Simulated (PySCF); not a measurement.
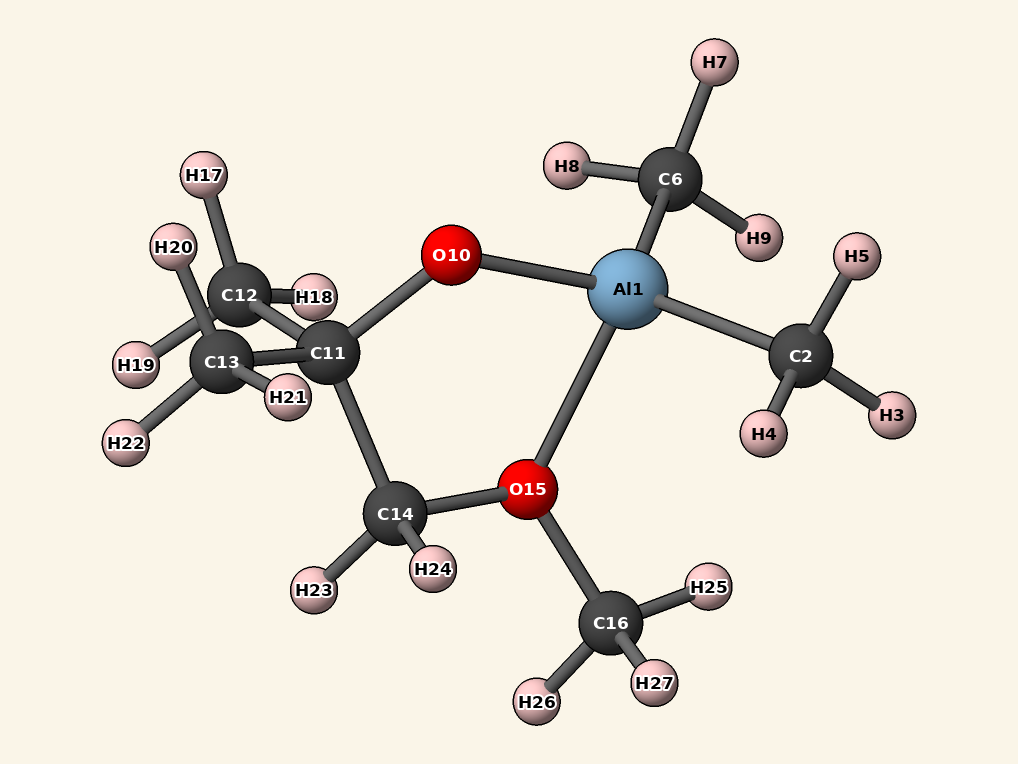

The questions are on isotropic NMR shieldings of the H atoms. Computed geometry: PBE0-D3(BJ)/def2-SVP optimisation. No frequency run is at hand to confirm it as a minimum. Method: GIAO PBE0/pcSseg-1 (pcSseg-2 on Al) NMR shielding, non-relativistic, gas phase (PySCF 2.14.0).

Give the isotropic NMR shieldings of the H atoms atom by atom.

```tsv
atom	σ (ppm)
H3	32.24
H4	32.26
H5	31.88
H7	31.82
H8	32.15
H9	32.04
H17	29.99
H18	29.62
H19	30.51
H20	29.69
H21	30.20
H22	30.43
H23	28.06
H24	28.11
H25	27.41
H26	27.91
H27	28.02
```

Run time: the PBE0/pcSseg-1 Al:pcSseg-2 NMR shielding run behind this (27 atoms in its input) took 70 s (wall time) on 2 threads of Intel Xeon Platinum 8259CL, with a peak memory of 2.2 GiB. The host was shared, so the time is rough.
